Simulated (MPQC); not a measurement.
# C2H2F (SMILES [H]/[C]=C\F): levels of theory compared

We compute a comparison of 5 runs (UHF/STO-3G, UHF/3-21G, UHF/def2-SVP, UPBE0/3-21G, UPBE0/def2-SVP) of C2H2F. 

The calculation is run with MPQC 2.3.1.

### 1 Starting point

C2H2F has 5 atoms, charge 0, and is taken as a doublet. SMILES: `[H]/[C]=C\F`. The coordinates come from a GFN2-xTB relaxation.

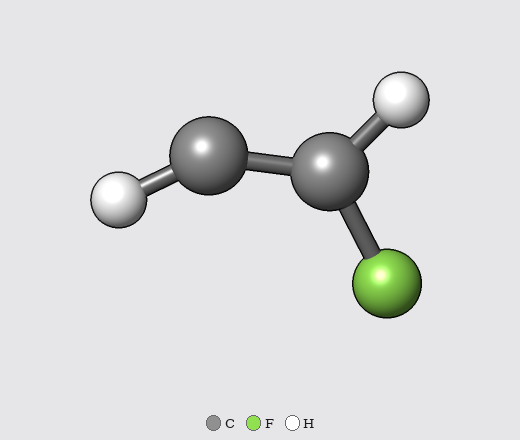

Viewed from a chosen angle; carbon grey, fluorine green, hydrogen white.

### 2 Energy and forces at UHF/STO-3G (run 1)

mol.in reads:

```
% emacs should use -*- KeyVal -*- mode
molecule<Molecule>: (
    symmetry = c1
    unit = angstrom
    { atoms geometry } = {
        C  [ 0.144690      -0.805710       0.363700 ]
        C  [ -0.244990       0.366440       0.007890 ]
        F  [ 0.317570       1.097450      -1.008260 ]
        H  [ 0.839640      -1.585070       0.181900 ]
        H  [ -1.056920       0.926890       0.454760 ]
    }
)
basis<GaussianBasisSet>: (
    name = "STO-3G"
    molecule = $:molecule
    basisdir = "."
    puream = yes
)
mpqc: (
    checkpoint = no
    savestate = no
    restart = no
    do_energy = yes
    do_gradient = yes
    optimize = no
    mole<UHF>: (
        molecule = $:molecule
        basis = $:basis
        total_charge = 0
        multiplicity = 2
        memory = 1000000000
        print_evals = yes
        print_npa = yes
        maxiter = 120
        value_accuracy = 1e-08
        guess_wavefunction<UHF>: (
            molecule = $:molecule
            total_charge = 0
            multiplicity = 2
            memory = 1000000000
            value_accuracy = 1e-3
            basis<GaussianBasisSet>: (
                name = "STO-3G"
                molecule = $:molecule
            )
        )
    )
)
```

The basis set STO-3G is read from a file made from the Basis Set Exchange's data (not shown).

Run with:

```sh
$ mpqc mol.in > mol.out
```

What it wrote:

```text
MPQC: Massively Parallel Quantum Chemistry
[...]
      USCF::init: total charge = 0
[...]
      iter     1 energy = -173.2466883680 delta = 4.62221e-01
[...]
  <S^2>      = 1.069103
  total scf energy = -173.8826037384
[...]
Value of the MolecularEnergy: -173.8826037384
  Gradient of the MolecularEnergy:
      1   -0.0016594187
      2    0.0608330204
      3   -0.0371193202
      4    0.0106797794
      5   -0.0741442848
      6    0.0362474747
      7   -0.0038454907
      8    0.0028312140
      9    0.0019271122
     10   -0.0135655980
     11    0.0071291754
     12    0.0090848223
[...]
      symmetry = c1
[...]
      nbasis = 17
[...]
    nalpha = 12
    nbeta = 11
[...]
```

It took 0.16 s on 1 thread of Arm Neoverse V2, shared host.

### 3 Energy and gradient at UHF/3-21G (run 2)

run.in reads:

```
molecule<Molecule>: (
   symmetry = c1
   unit = angstrom
   { atoms geometry } = {
      C  [ 0.144690    -0.805710     0.363700 ]
      C  [ -0.244990     0.366440     0.007890 ]
      F  [ 0.317570     1.097450    -1.008260 ]
      H  [ 0.839640    -1.585070     0.181900 ]
      H  [ -1.056920     0.926890     0.454760 ]
   }
)
basis<GaussianBasisSet>: (
   name = "3-21G"
   molecule = $:molecule
   basisdir = "."
   puream = yes
)
mpqc: (
   checkpoint = no
   savestate = no
   restart = no
   do_energy = yes
   do_gradient = yes
   optimize = no
   mole<UHF>: (
      molecule = $:molecule
      basis = $:basis
      total_charge = 0
      multiplicity = 2
      memory = 1000000000
      print_evals = yes
      print_npa = yes
      maxiter = 120
      value_accuracy = 1e-08
      guess_wavefunction<UHF>: (
         molecule = $:molecule
         total_charge = 0
         multiplicity = 2
         memory = 1000000000
         value_accuracy = 1e-3
         basis<GaussianBasisSet>: (
            name = "STO-3G"
            molecule = $:molecule
         )
      )
   )
)
```

The basis set 3-21G is read from a file made from the Basis Set Exchange's data (not shown).

Run with:

```sh
$ mpqc -o run.out run.in
```

What it wrote:

```text
MPQC: Massively Parallel Quantum Chemistry
[...]
      USCF::init: total charge = 0
[...]
      iter     1 energy = -173.2466883680 delta = 4.62221e-01
[...]
  <S^2>      = 0.947343
  total scf energy = -175.2726046065
[...]
Value of the MolecularEnergy: -175.2726046065
  Gradient of the MolecularEnergy:
      1   -0.0049893137
      2    0.0310537635
      3   -0.0152567979
      4    0.0189671424
      5   -0.0402873344
      6    0.0067952506
      7   -0.0045282314
      8    0.0008456307
      9    0.0038488251
     10   -0.0022145191
     11   -0.0015615209
     12    0.0035500657
[...]
      symmetry = c1
[...]
      nbasis = 31
[...]
    nalpha = 12
    nbeta = 11
[...]
```

Wall time 0.58 s (1 thread of Arm Neoverse V2, shared host).

Runs 3 to 4 aren't shown in full; the table further down has their settings and results.

### 4 Energy and gradient at UPBE0/def2-SVP (run 5)

input.in reads:

```
% emacs should use -*- KeyVal -*- mode
molecule<Molecule>: (
   symmetry = c1
   unit = bohr
   { atoms geometry } = {
      C  [ 0.27342447  -1.52257124   0.68729339 ]
      C  [ -0.46296400   0.69247124   0.01490994 ]
      F  [ 0.60012033   2.07387994  -1.90533526 ]
      H  [ 1.58668964  -2.99534819   0.34374118 ]
      H  [ -1.99728934   1.75156825   0.85937185 ]
   }
)
basis<GaussianBasisSet>: (
   name = "def2-SVP"
   molecule = $:molecule
   basisdir = "."
   puream = yes
)
mpqc: (
   checkpoint = no
   savestate = no
   restart = no
   do_energy = yes
   do_gradient = yes
   optimize = no
   mole<UKS>: (
      molecule = $:molecule
      basis = $:basis
      total_charge = 0
      multiplicity = 2
      memory = 1000000000
      print_evals = yes
      print_npa = yes
      maxiter = 120
      value_accuracy = 1e-08
      functional<SumDenFunctional>: (
         a0 = 0.25
         coefs = [ 0.75 1 ]
         funcs: [ <PBEXFunctional>: () <PBECFunctional>: () ]
      )
      integrator<RadialAngularIntegrator>: ( grid = xfine )
      guess_wavefunction<UHF>: (
         molecule = $:molecule
         total_charge = 0
         multiplicity = 2
         memory = 1000000000
         value_accuracy = 1e-3
         basis<GaussianBasisSet>: (
            name = "STO-3G"
            molecule = $:molecule
         )
      )
   )
)
```

The basis set def2-SVP is read from a file made from the Basis Set Exchange's data (not shown).

Run with:

```sh
$ mpqc -o input.out input.in
```

What it wrote:

```text
MPQC: Massively Parallel Quantum Chemistry
[...]
      USCF::init: total charge = 0
[...]
      iter     1 energy = -173.2466882770 delta = 4.62221e-01
[...]
  Integrated electron density error = 0.000836341787
  iter     1 energy = -176.5446790814 delta = 1.30892e-01
  Integrated electron density error = 0.000644317176
  iter     2 energy = -176.7394036721 delta = 3.17369e-02
[...]
  Integrated electron density error = 0.000000730505
  iter    24 energy = -176.8047653482 delta = 5.82588e-08
  Integrated electron density error = 0.000000730506
  iter    25 energy = -176.8047653482 delta = 1.72310e-08
  Integrated electron density error = 0.000000730505
  iter    26 energy = -176.8047653482 delta = 1.30227e-08
[...]
  <S^2>      = 0.762379
  total scf energy = -176.8047653482
[...]
  Integrated electron density error = 0.000000728530
  Total Gradient:
[...]
Value of the MolecularEnergy: -176.8047653482
  Gradient of the MolecularEnergy:
      1    0.0024536160
      2    0.0135770238
      3   -0.0112932927
      4   -0.0029010298
      5   -0.0375636097
      6    0.0266359602
      7    0.0057747626
      8    0.0123616910
      9   -0.0135453367
     10   -0.0126194686
     11    0.0143657655
     12    0.0034989490
[...]
        symmetry = c1
[...]
        nbasis = 52
[...]
      nalpha = 12
      nbeta = 11
[...]
```

It took 39 s on 1 thread of Arm Neoverse V2, shared host; peak memory 0.22 GiB.

### 5 The series

| run | level | starting guess | integration grid | energy (Eh) | ⟨S²⟩ | largest force (eV/Å) | wall time |
| --- | --- | --- | --- | --- | --- | --- | --- |
| 1 | UHF/STO-3G | STO-3G | – | -173.882604 | 1.069 | 4.279 | 0.16 s |
| 2 | UHF/3-21G | STO-3G | – | -175.272605 | 0.947 | 2.316 | 0.58 s |
| 3 | UHF/def2-SVP | STO-3G | – | -176.094349 | 0.911 | 3.472 | 4.2 s |
| 4 | UPBE0/3-21G | huckel STO-3G | xfine | -175.971483 | 0.763 | 1.165 | 15 s |
| 5 | UPBE0/def2-SVP | STO-3G | xfine | -176.804765 | 0.762 | 2.373 | 39 s |

### 6 Outcome

| quantity | value |
| --- | --- |
| run 5: total energy | -176.80477 Eh |
| run 5: ⟨S²⟩ | 0.762 |
| run 5: largest force on an atom | 2.373 eV/Å |

In run 1 the basis is minimal, so the values are rough. Spin contamination of the reference: run 1 ⟨S²⟩ = 1.07, run 2 ⟨S²⟩ = 0.95, run 3 ⟨S²⟩ = 0.91. All runs together took 58 s, the longest 39 s.
